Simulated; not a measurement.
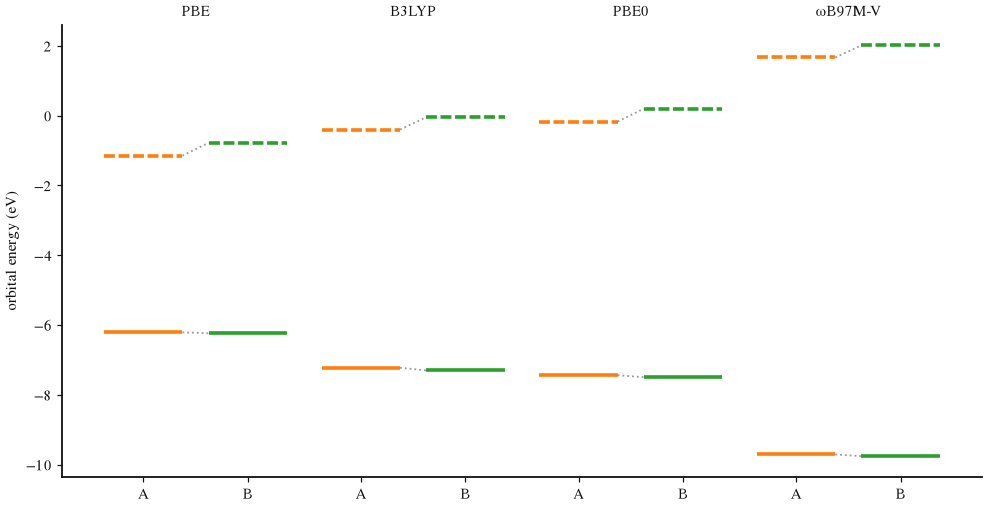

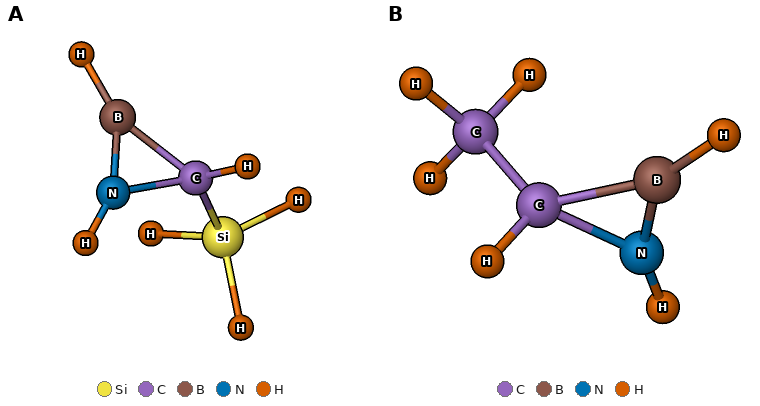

One change: A, CH₆BNSi (SMILES [SiH3][C@H]1BN1), becomes B, C₂H₆BN (SMILES C[C@@H]1BN1). SiH₃ on C is replaced by CH₃. HOMO (solid) and LUMO (dashed) computed in def2-TZVPP at PBE0-D4/def2-TZVP geometries, both minima by their frequencies, gas phase. Empty levels above zero depend strongly on the basis.

> What does the change do to HOMO and LUMO?

PBE: the HOMO falls by 0.02 eV, the LUMO rises by 0.37 eV, and the separation goes from 5.06 to 5.45 eV. B3LYP: the HOMO falls by 0.08 eV, the LUMO rises by 0.35 eV, and the separation goes from 6.83 to 7.25 eV. PBE0: the HOMO falls by 0.06 eV, the LUMO rises by 0.37 eV, and the separation goes from 7.27 to 7.70 eV. ωB97M-V: the HOMO falls by 0.05 eV, the LUMO rises by 0.34 eV, and the separation goes from 11.38 to 11.77 eV.

> Do the functionals agree on the effect?

They agree on the direction for both levels; the HOMO shift lies between −0.08 and −0.02 eV and the LUMO shift between 0.34 and 0.37 eV, while the separations themselves differ by up to 6.3 eV between functionals.
